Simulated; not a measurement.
# Blue phosphorene monolayer: how its atoms lie

Blue phosphorene monolayer; a = 3.254 Å in the plane. This is the relaxed structure, by PBE with D3(BJ) dispersion.

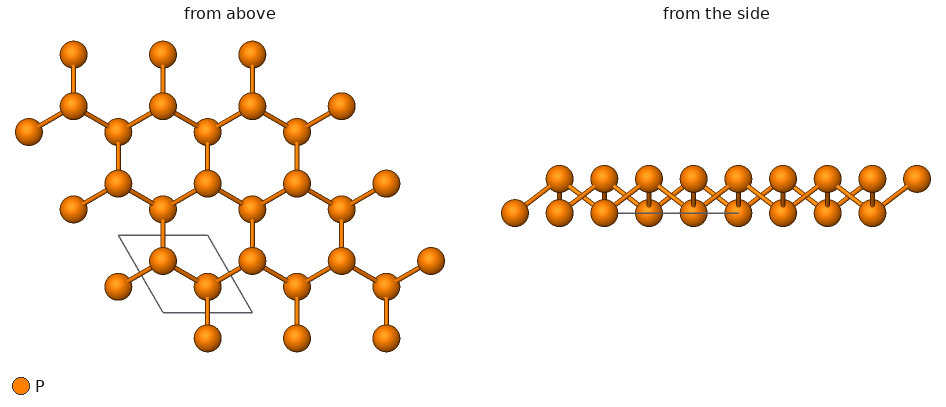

The atoms lie in two planes 1.25 Å apart, so the sheet is buckled. Each P has three P neighbours, 2.25 Å away.

The run (cell relaxation, PBE-D3(BJ), P, 2 atoms, k-mesh 12×12×1, cutoff 420 eV) took 6.9 s on 2 threads of Arm Neoverse V2, shared host.
